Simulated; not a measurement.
# Molecular dynamics, with input and output: GeHF$_{4}$ (part 1 of 5)

The run: molecular dynamics of GeHF$_{4}$, multiplicity 2. Method and program: UKS PBE0-D4/def2-SVP.

It belongs to a series of runs on one base structure; here: dynamics from the highest image of the converged band. Figures and captions count atoms from 1; the log counts them from 0 in places.

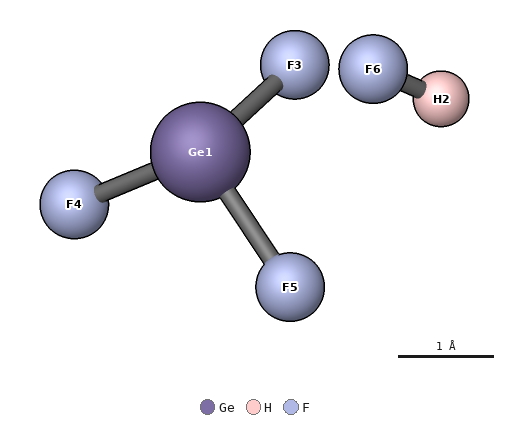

**Figure 1.** The structure as given in the input (ball-and-stick view, seen at a tilt; atoms are numbered from 1 in the order of the input). Sticks mark near contacts. Bond lengths as drawn: F–Ge 1.73 to 1.74 Å and F–H 0.93 Å.

Input
```yaml
crystal:
  periodic: [false, false, false]
  atoms:
    - { symbol: Ge, position_ang: [-0.29228, 0.508815, -0.079888] }
    - { symbol: H, position_ang: [0.390067, -0.689748, 2.351847] }
    - { symbol: F, position_ang: [1.41611, 0.28178, 0.114165] }
    - { symbol: F, position_ang: [-0.502009, 0.884008, -1.761011] }
    - { symbol: F, position_ang: [-0.932351, -1.093321, 0.098601] }
    - { symbol: F, position_ang: [-0.077936, 0.108466, 2.418086] }
magnetization:
  spin_polarized: true
  initial_magnetization: 1
basis:
  gaussian: { orbitals: def2-SVP }
hamiltonian:
  xc: pbe0
  dispersion: d4
md:
  timestep: 0.5
  n_steps: 200
  ensemble: nve
  temperature: 300.0
  initial_velocities: maxwell_boltzmann
  seed: 6896
```

Run on 4 threads of Intel Xeon (Emerald Rapids), 12 GiB of memory available, shared host.

Run as:
```bash
dft run input.yaml --threads 4 --pin off --max-ram 5120MiB --backend cpu --events-out ev --progress --plain --runs-dir out
```

Log
```
Engine: dft, x86_64-unknown-linux-gnu
Functional definition: PBE0
  parameter a = 0.25
  parameter kappa = 0.804
  parameter beta = 0.06672455060314922
  exchange = (1 - a)*pbe_x(kappa = kappa, mu = beta*pi^2/3) + a*exact_x
  correlation = pbe_c(beta = beta)
949 factors; integrals over basis functions are off by at most 3.1e-4 eV
mean field evaluation 1: about -67365.3147 eV, gradient 4.1e1 eV
mean field evaluation 2: about -67357.2000 eV, gradient 6.6e1 eV
mean field evaluation 4: about -67370.5545 eV, gradient 2.0e0 eV
mean field evaluation 8: about -67370.5824 eV, gradient 2.0e-1 eV
mean field evaluation 16: about -67370.5825 eV, gradient 2.3e-5 eV
mean field -67370.58253429 eV, -2475.8232427142 hartree, gradient 2.3e-5 eV, S^2 0.752097; 0 other end points of the search recorded, 0 dependent functions left out
the calculation of the forces begins
reference -67370.58255647 eV, -2475.8232435292 hartree; 35, 34 occupied and 58, 59 virtual orbitals, 949 factors
md step     0: t =     0.00 fs  T =   300.0 K  F+E_penalty+E_count = -67370.66358457 eV  E_kin = 0.155112 eV  conserved = -67370.50847257 eV  (29 SCF iters)
these checks for a lower state are left out or cut short: starts, cluster_reference, orbital_swaps, neighbouring_geometries, increment
949 factors; integrals over basis functions are off by at most 3.2e-4 eV
mean field -67370.58213167 eV, -2475.8232279182 hartree, gradient 1.6e-5 eV, S^2 0.752104; 0 other end points of the search recorded, 0 dependent functions left out
the calculation of the forces begins
reference -67370.58215387 eV, -2475.8232287338 hartree; 35, 34 occupied and 58, 59 virtual orbitals, 949 factors
md step     1: t =     0.50 fs  T =   299.2 K  F+E_penalty+E_count = -67370.66315110 eV  E_kin = 0.154683 eV  conserved = -67370.50846851 eV  (34 SCF iters)
[... from here on the SCF iterations and repeated set-up lines of each step are left out, up to the last step ...]
md step     2: t =     1.00 fs  T =   296.8 K  F+E_penalty+E_count = -67370.66192769 eV  E_kin = 0.153475 eV  conserved = -67370.50845289 eV  (27 SCF iters)
md step     3: t =     1.50 fs  T =   293.5 K  F+E_penalty+E_count = -67370.66016758 eV  E_kin = 0.151734 eV  conserved = -67370.50843403 eV  (26 SCF iters)
md step     4: t =     2.00 fs  T =   289.6 K  F+E_penalty+E_count = -67370.65817176 eV  E_kin = 0.149750 eV  conserved = -67370.50842131 eV  (26 SCF iters)
md step     5: t =     2.50 fs  T =   285.7 K  F+E_penalty+E_count = -67370.65614216 eV  E_kin = 0.147722 eV  conserved = -67370.50842049 eV  (27 SCF iters)
md step     6: t =     3.00 fs  T =   281.7 K  F+E_penalty+E_count = -67370.65409112 eV  E_kin = 0.145660 eV  conserved = -67370.50843113 eV  (27 SCF iters)
md step     7: t =     3.50 fs  T =   277.4 K  F+E_penalty+E_count = -67370.65184862 eV  E_kin = 0.143402 eV  conserved = -67370.50844669 eV  (27 SCF iters)
md step     8: t =     4.00 fs  T =   272.1 K  F+E_penalty+E_count = -67370.64916417 eV  E_kin = 0.140707 eV  conserved = -67370.50845725 eV  (27 SCF iters)
md step     9: t =     4.50 fs  T =   265.7 K  F+E_penalty+E_count = -67370.64585777 eV  E_kin = 0.137402 eV  conserved = -67370.50845592 eV  (27 SCF iters)
md step    10: t =     5.00 fs  T =   258.2 K  F+E_penalty+E_count = -67370.64193866 eV  E_kin = 0.133498 eV  conserved = -67370.50844096 eV  (27 SCF iters)
md step    11: t =     5.50 fs  T =   249.9 K  F+E_penalty+E_count = -67370.63762868 eV  E_kin = 0.129210 eV  conserved = -67370.50841866 eV  (27 SCF iters)
md step    12: t =     6.00 fs  T =   241.5 K  F+E_penalty+E_count = -67370.63326261 eV  E_kin = 0.124862 eV  conserved = -67370.50840041 eV  (27 SCF iters)
md step    13: t =     6.50 fs  T =   233.5 K  F+E_penalty+E_count = -67370.62911616 eV  E_kin = 0.120721 eV  conserved = -67370.50839543 eV  (27 SCF iters)
md step    14: t =     7.00 fs  T =   226.0 K  F+E_penalty+E_count = -67370.62526680 eV  E_kin = 0.116862 eV  conserved = -67370.50840482 eV  (27 SCF iters)
md step    15: t =     7.50 fs  T =   218.9 K  F+E_penalty+E_count = -67370.62157676 eV  E_kin = 0.113156 eV  conserved = -67370.50842087 eV  (27 SCF iters)
md step    16: t =     8.00 fs  T =   211.5 K  F+E_penalty+E_count = -67370.61780892 eV  E_kin = 0.109377 eV  conserved = -67370.50843211 eV  (27 SCF iters)
md step    17: t =     8.50 fs  T =   203.8 K  F+E_penalty+E_count = -67370.61379907 eV  E_kin = 0.105368 eV  conserved = -67370.50843098 eV  (27 SCF iters)
md step    18: t =     9.00 fs  T =   195.6 K  F+E_penalty+E_count = -67370.60957460 eV  E_kin = 0.101158 eV  conserved = -67370.50841671 eV  (27 SCF iters)
md step    19: t =     9.50 fs  T =   187.5 K  F+E_penalty+E_count = -67370.60535949 eV  E_kin = 0.096962 eV  conserved = -67370.50839699 eV  (27 SCF iters)
md step    20: t =    10.00 fs  T =   180.0 K  F+E_penalty+E_count = -67370.60146529 eV  E_kin = 0.093084 eV  conserved = -67370.50838114 eV  (26 SCF iters)
md step    21: t =    10.50 fs  T =   173.6 K  F+E_penalty+E_count = -67370.59814185 eV  E_kin = 0.089765 eV  conserved = -67370.50837662 eV  (30 SCF iters)
md step    22: t =    11.00 fs  T =   168.4 K  F+E_penalty+E_count = -67370.59546008 eV  E_kin = 0.087075 eV  conserved = -67370.50838520 eV  (27 SCF iters)
md step    23: t =    11.50 fs  T =   164.2 K  F+E_penalty+E_count = -67370.59328488 eV  E_kin = 0.084883 eV  conserved = -67370.50840210 eV  (27 SCF iters)
md step    24: t =    12.00 fs  T =   160.4 K  F+E_penalty+E_count = -67370.59135058 eV  E_kin = 0.082932 eV  conserved = -67370.50841814 eV  (27 SCF iters)
md step    25: t =    12.50 fs  T =   156.6 K  F+E_penalty+E_count = -67370.58940455 eV  E_kin = 0.080980 eV  conserved = -67370.50842423 eV  (27 SCF iters)
md step    26: t =    13.00 fs  T =   152.7 K  F+E_penalty+E_count = -67370.58734858 eV  E_kin = 0.078932 eV  conserved = -67370.50841648 eV  (27 SCF iters)
md step    27: t =    13.50 fs  T =   148.7 K  F+E_penalty+E_count = -67370.58529898 eV  E_kin = 0.076900 eV  conserved = -67370.50839881 eV  (27 SCF iters)
md step    28: t =    14.00 fs  T =   145.3 K  F+E_penalty+E_count = -67370.58352338 eV  E_kin = 0.075142 eV  conserved = -67370.50838180 eV  (27 SCF iters)
md step    29: t =    14.50 fs  T =   142.9 K  F+E_penalty+E_count = -67370.58227938 eV  E_kin = 0.073903 eV  conserved = -67370.50837623 eV  (26 SCF iters)
md step    30: t =    15.00 fs  T =   141.7 K  F+E_penalty+E_count = -67370.58165063 eV  E_kin = 0.073264 eV  conserved = -67370.50838615 eV  (26 SCF iters)
md step    31: t =    15.50 fs  T =   141.3 K  F+E_penalty+E_count = -67370.58148524 eV  E_kin = 0.073079 eV  conserved = -67370.50840616 eV  (26 SCF iters)
md step    32: t =    16.00 fs  T =   141.3 K  F+E_penalty+E_count = -67370.58147730 eV  E_kin = 0.073052 eV  conserved = -67370.50842497 eV  (27 SCF iters)
md step    33: t =    16.50 fs  T =   141.0 K  F+E_penalty+E_count = -67370.58133774 eV  E_kin = 0.072905 eV  conserved = -67370.50843270 eV  (26 SCF iters)
md step    34: t =    17.00 fs  T =   140.3 K  F+E_penalty+E_count = -67370.58094574 eV  E_kin = 0.072519 eV  conserved = -67370.50842668 eV  (27 SCF iters)
md step    35: t =    17.50 fs  T =   139.2 K  F+E_penalty+E_count = -67370.58039357 eV  E_kin = 0.071982 eV  conserved = -67370.50841178 eV  (27 SCF iters)
md step    36: t =    18.00 fs  T =   138.3 K  F+E_penalty+E_count = -67370.57991111 eV  E_kin = 0.071514 eV  conserved = -67370.50839742 eV  (27 SCF iters)
md step    37: t =    18.50 fs  T =   138.0 K  F+E_penalty+E_count = -67370.57972044 eV  E_kin = 0.071328 eV  conserved = -67370.50839225 eV  (27 SCF iters)
md step    38: t =    19.00 fs  T =   138.3 K  F+E_penalty+E_count = -67370.57990141 eV  E_kin = 0.071501 eV  conserved = -67370.50840040 eV  (26 SCF iters)
md step    39: t =    19.50 fs  T =   139.1 K  F+E_penalty+E_count = -67370.58033208 eV  E_kin = 0.071914 eV  conserved = -67370.50841808 eV  (25 SCF iters)
md step    40: t =    20.00 fs  T =   139.8 K  F+E_penalty+E_count = -67370.58073746 eV  E_kin = 0.072300 eV  conserved = -67370.50843740 eV  (26 SCF iters)
md step    41: t =    20.50 fs  T =   140.0 K  F+E_penalty+E_count = -67370.58081736 eV  E_kin = 0.072369 eV  conserved = -67370.50844869 eV  (26 SCF iters)
md step    42: t =    21.00 fs  T =   139.2 K  F+E_penalty+E_count = -67370.58039790 eV  E_kin = 0.071951 eV  conserved = -67370.50844653 eV  (27 SCF iters)
md step    43: t =    21.50 fs  T =   137.5 K  F+E_penalty+E_count = -67370.57952020 eV  E_kin = 0.071089 eV  conserved = -67370.50843143 eV  (27 SCF iters)
md step    44: t =    22.00 fs  T =   135.4 K  F+E_penalty+E_count = -67370.57841662 eV  E_kin = 0.070004 eV  conserved = -67370.50841310 eV  (31 SCF iters)
md step    45: t =    22.50 fs  T =   133.4 K  F+E_penalty+E_count = -67370.57736756 eV  E_kin = 0.068965 eV  conserved = -67370.50840301 eV  (27 SCF iters)
md step    46: t =    23.00 fs  T =   131.7 K  F+E_penalty+E_count = -67370.57652648 eV  E_kin = 0.068119 eV  conserved = -67370.50840778 eV  (27 SCF iters)
md step    47: t =    23.50 fs  T =   130.3 K  F+E_penalty+E_count = -67370.57581998 eV  E_kin = 0.067395 eV  conserved = -67370.50842466 eV  (27 SCF iters)
md step    48: t =    24.00 fs  T =   128.7 K  F+E_penalty+E_count = -67370.57499002 eV  E_kin = 0.066547 eV  conserved = -67370.50844338 eV  (27 SCF iters)
md step    49: t =    24.50 fs  T =   126.3 K  F+E_penalty+E_count = -67370.57375003 eV  E_kin = 0.065297 eV  conserved = -67370.50845273 eV  (27 SCF iters)
md step    50: t =    25.00 fs  T =   122.8 K  F+E_penalty+E_count = -67370.57195449 eV  E_kin = 0.063507 eV  conserved = -67370.50844728 eV  (27 SCF iters)
md step    51: t =    25.50 fs  T =   118.5 K  F+E_penalty+E_count = -67370.56968186 eV  E_kin = 0.061251 eV  conserved = -67370.50843078 eV  (27 SCF iters)
md step    52: t =    26.00 fs  T =   113.7 K  F+E_penalty+E_count = -67370.56718839 eV  E_kin = 0.058777 eV  conserved = -67370.50841143 eV  (27 SCF iters)
md step    53: t =    26.50 fs  T =   109.0 K  F+E_penalty+E_count = -67370.56477602 eV  E_kin = 0.056377 eV  conserved = -67370.50839871 eV  (27 SCF iters)
md step    54: t =    27.00 fs  T =   104.9 K  F+E_penalty+E_count = -67370.56264419 eV  E_kin = 0.054246 eV  conserved = -67370.50839822 eV  (27 SCF iters)
md step    55: t =    27.50 fs  T =   101.3 K  F+E_penalty+E_count = -67370.56080219 eV  E_kin = 0.052393 eV  conserved = -67370.50840906 eV  (27 SCF iters)
md step    56: t =    28.00 fs  T =    98.0 K  F+E_penalty+E_count = -67370.55908222 eV  E_kin = 0.050658 eV  conserved = -67370.50842439 eV  (26 SCF iters)
md step    57: t =    28.50 fs  T =    94.4 K  F+E_penalty+E_count = -67370.55724592 eV  E_kin = 0.048811 eV  conserved = -67370.50843462 eV  (26 SCF iters)
md step    58: t =    29.00 fs  T =    90.3 K  F+E_penalty+E_count = -67370.55513364 eV  E_kin = 0.046701 eV  conserved = -67370.50843230 eV  (26 SCF iters)
md step    59: t =    29.50 fs  T =    85.8 K  F+E_penalty+E_count = -67370.55277895 eV  E_kin = 0.044362 eV  conserved = -67370.50841681 eV  (27 SCF iters)
md step    60: t =    30.00 fs  T =    81.3 K  F+E_penalty+E_count = -67370.55041855 eV  E_kin = 0.042023 eV  conserved = -67370.50839507 eV  (27 SCF iters)
md step    61: t =    30.50 fs  T =    77.4 K  F+E_penalty+E_count = -67370.54838263 eV  E_kin = 0.040004 eV  conserved = -67370.50837875 eV  (26 SCF iters)
md step    62: t =    31.00 fs  T =    74.5 K  F+E_penalty+E_count = -67370.54692019 eV  E_kin = 0.038544 eV  conserved = -67370.50837638 eV  (26 SCF iters)
md step    63: t =    31.50 fs  T =    72.9 K  F+E_penalty+E_count = -67370.54606889 eV  E_kin = 0.037681 eV  conserved = -67370.50838820 eV  (27 SCF iters)
md step    64: t =    32.00 fs  T =    72.0 K  F+E_penalty+E_count = -67370.54565280 eV  E_kin = 0.037247 eV  conserved = -67370.50840580 eV  (26 SCF iters)
md step    65: t =    32.50 fs  T =    71.5 K  F+E_penalty+E_count = -67370.54541023 eV  E_kin = 0.036993 eV  conserved = -67370.50841760 eV  (26 SCF iters)
md step    66: t =    33.00 fs  T =    71.1 K  F+E_penalty+E_count = -67370.54516853 eV  E_kin = 0.036752 eV  conserved = -67370.50841644 eV  (27 SCF iters)
md step    67: t =    33.50 fs  T =    70.7 K  F+E_penalty+E_count = -67370.54495687 eV  E_kin = 0.036554 eV  conserved = -67370.50840267 eV  (27 SCF iters)
md step    68: t =    34.00 fs  T =    70.8 K  F+E_penalty+E_count = -67370.54499960 eV  E_kin = 0.036616 eV  conserved = -67370.50838355 eV  (31 SCF iters)
md step    69: t =    34.50 fs  T =    72.0 K  F+E_penalty+E_count = -67370.54560327 eV  E_kin = 0.037235 eV  conserved = -67370.50836872 eV  (26 SCF iters)
md step    70: t =    35.00 fs  T =    74.7 K  F+E_penalty+E_count = -67370.54700498 eV  E_kin = 0.038640 eV  conserved = -67370.50836534 eV  (27 SCF iters)
md step    71: t =    35.50 fs  T =    79.1 K  F+E_penalty+E_count = -67370.54925928 eV  E_kin = 0.040884 eV  conserved = -67370.50837479 eV  (27 SCF iters)
md step    72: t =    36.00 fs  T =    84.8 K  F+E_penalty+E_count = -67370.55221538 eV  E_kin = 0.043823 eV  conserved = -67370.50839216 eV  (27 SCF iters)
md step    73: t =    36.50 fs  T =    91.3 K  F+E_penalty+E_count = -67370.55559376 eV  E_kin = 0.047185 eV  conserved = -67370.50840851 eV  (26 SCF iters)
md step    74: t =    37.00 fs  T =    98.1 K  F+E_penalty+E_count = -67370.55912574 eV  E_kin = 0.050710 eV  conserved = -67370.50841529 eV  (27 SCF iters)
md step    75: t =    37.50 fs  T =   105.0 K  F+E_penalty+E_count = -67370.56268696 eV  E_kin = 0.054278 eV  conserved = -67370.50840910 eV  (27 SCF iters)
md step    76: t =    38.00 fs  T =   112.1 K  F+E_penalty+E_count = -67370.56635130 eV  E_kin = 0.057957 eV  conserved = -67370.50839436 eV  (27 SCF iters)
md step    77: t =    38.50 fs  T =   119.8 K  F+E_penalty+E_count = -67370.57032658 eV  E_kin = 0.061946 eV  conserved = -67370.50838091 eV  (34 SCF iters)
md step    78: t =    39.00 fs  T =   128.5 K  F+E_penalty+E_count = -67370.57480402 eV  E_kin = 0.066425 eV  conserved = -67370.50837892 eV  (34 SCF iters)
md step    79: t =    39.50 fs  T =   138.1 K  F+E_penalty+E_count = -67370.57980878 eV  E_kin = 0.071417 eV  conserved = -67370.50839171 eV  (34 SCF iters)
md step    80: t =    40.00 fs  T =   148.4 K  F+E_penalty+E_count = -67370.58515095 eV  E_kin = 0.076737 eV  conserved = -67370.50841360 eV  (33 SCF iters)
md step    81: t =    40.50 fs  T =   158.7 K  F+E_penalty+E_count = -67370.59050998 eV  E_kin = 0.082076 eV  conserved = -67370.50843400 eV  (33 SCF iters)
md step    82: t =    41.00 fs  T =   168.6 K  F+E_penalty+E_count = -67370.59559700 eV  E_kin = 0.087154 eV  conserved = -67370.50844343 eV  (33 SCF iters)
md step    83: t =    41.50 fs  T =   177.7 K  F+E_penalty+E_count = -67370.60029588 eV  E_kin = 0.091857 eV  conserved = -67370.50843918 eV  (34 SCF iters)
md step    84: t =    42.00 fs  T =   186.2 K  F+E_penalty+E_count = -67370.60470204 eV  E_kin = 0.096276 eV  conserved = -67370.50842590 eV  (33 SCF iters)
md step    85: t =    42.50 fs  T =   194.6 K  F+E_penalty+E_count = -67370.60904759 eV  E_kin = 0.100635 eV  conserved = -67370.50841241 eV  (34 SCF iters)
md step    86: t =    43.00 fs  T =   203.4 K  F+E_penalty+E_count = -67370.61356129 eV  E_kin = 0.105154 eV  conserved = -67370.50840696 eV  (34 SCF iters)
md step    87: t =    43.50 fs  T =   212.6 K  F+E_penalty+E_count = -67370.61833706 eV  E_kin = 0.109924 eV  conserved = -67370.50841339 eV  (34 SCF iters)
md step    88: t =    44.00 fs  T =   222.1 K  F+E_penalty+E_count = -67370.62327234 eV  E_kin = 0.114843 eV  conserved = -67370.50842945 eV  (34 SCF iters)
md step    89: t =    44.50 fs  T =   231.4 K  F+E_penalty+E_count = -67370.62810274 eV  E_kin = 0.119654 eV  conserved = -67370.50844845 eV  (31 SCF iters)
md step    90: t =    45.00 fs  T =   239.9 K  F+E_penalty+E_count = -67370.63251344 eV  E_kin = 0.124053 eV  conserved = -67370.50846063 eV  (34 SCF iters)
md step    91: t =    45.50 fs  T =   247.2 K  F+E_penalty+E_count = -67370.63628197 eV  E_kin = 0.127821 eV  conserved = -67370.50846050 eV  (34 SCF iters)
md step    92: t =    46.00 fs  T =   253.2 K  F+E_penalty+E_count = -67370.63937241 eV  E_kin = 0.130924 eV  conserved = -67370.50844843 eV  (34 SCF iters)
md step    93: t =    46.50 fs  T =   258.2 K  F+E_penalty+E_count = -67370.64193399 eV  E_kin = 0.133502 eV  conserved = -67370.50843174 eV  (33 SCF iters)
md step    94: t =    47.00 fs  T =   262.6 K  F+E_penalty+E_count = -67370.64419535 eV  E_kin = 0.135775 eV  conserved = -67370.50842056 eV  (34 SCF iters)
md step    95: t =    47.50 fs  T =   266.7 K  F+E_penalty+E_count = -67370.64631457 eV  E_kin = 0.137893 eV  conserved = -67370.50842181 eV  (34 SCF iters)
md step    96: t =    48.00 fs  T =   270.5 K  F+E_penalty+E_count = -67370.64827695 eV  E_kin = 0.139842 eV  conserved = -67370.50843475 eV  (34 SCF iters)
md step    97: t =    48.50 fs  T =   273.6 K  F+E_penalty+E_count = -67370.64990625 eV  E_kin = 0.141455 eV  conserved = -67370.50845149 eV  (33 SCF iters)
md step    98: t =    49.00 fs  T =   275.6 K  F+E_penalty+E_count = -67370.65098152 eV  E_kin = 0.142519 eV  conserved = -67370.50846209 eV  (34 SCF iters)
md step    99: t =    49.50 fs  T =   276.4 K  F+E_penalty+E_count = -67370.65138400 eV  E_kin = 0.142924 eV  conserved = -67370.50846048 eV  (34 SCF iters)
md step   100: t =    50.00 fs  T =   276.1 K  F+E_penalty+E_count = -67370.65118558 eV  E_kin = 0.142738 eV  conserved = -67370.50844727 eV  (34 SCF iters)
md step   101: t =    50.50 fs  T =   275.0 K  F+E_penalty+E_count = -67370.65063401 eV  E_kin = 0.142205 eV  conserved = -67370.50842891 eV  (34 SCF iters)
md step   102: t =    51.00 fs  T =   273.9 K  F+E_penalty+E_count = -67370.65004918 eV  E_kin = 0.141636 eV  conserved = -67370.50841328 eV  (34 SCF iters)
md step   103: t =    51.50 fs  T =   273.3 K  F+E_penalty+E_count = -67370.64969125 eV  E_kin = 0.141284 eV  conserved = -67370.50840761 eV  (34 SCF iters)
md step   104: t =    52.00 fs  T =   273.2 K  F+E_penalty+E_count = -67370.64965692 eV  E_kin = 0.141244 eV  conserved = -67370.50841303 eV  (34 SCF iters)
md step   105: t =    52.50 fs  T =   273.5 K  F+E_penalty+E_count = -67370.64985572 eV  E_kin = 0.141430 eV  conserved = -67370.50842584 eV  (34 SCF iters)
md step   106: t =    53.00 fs  T =   273.9 K  F+E_penalty+E_count = -67370.65006845 eV  E_kin = 0.141630 eV  conserved = -67370.50843871 eV  (34 SCF iters)
md step   107: t =    53.50 fs  T =   273.9 K  F+E_penalty+E_count = -67370.65006402 eV  E_kin = 0.141620 eV  conserved = -67370.50844408 eV  (34 SCF iters)
md step   108: t =    54.00 fs  T =   273.3 K  F+E_penalty+E_count = -67370.64972143 eV  E_kin = 0.141284 eV  conserved = -67370.50843788 eV  (30 SCF iters)
md step   109: t =    54.50 fs  T =   272.1 K  F+E_penalty+E_count = -67370.64909707 eV  E_kin = 0.140675 eV  conserved = -67370.50842214 eV  (34 SCF iters)
md step   110: t =    55.00 fs  T =   270.8 K  F+E_penalty+E_count = -67370.64839874 eV  E_kin = 0.139994 eV  conserved = -67370.50840437 eV  (34 SCF iters)
md step   111: t =    55.50 fs  T =   269.8 K  F+E_penalty+E_count = -67370.64787528 eV  E_kin = 0.139482 eV  conserved = -67370.50839363 eV  (34 SCF iters)
md step   112: t =    56.00 fs  T =   269.4 K  F+E_penalty+E_count = -67370.64768230 eV  E_kin = 0.139287 eV  conserved = -67370.50839515 eV  (34 SCF iters)
```

The PBE0-D4/def2-SVP dynamics run behind this (6 atoms in its input) needed 3.7 min of wall time on 4 threads of Intel Xeon Platinum 8559C (Emerald Rapids). The machine was shared, and the program was a development build.
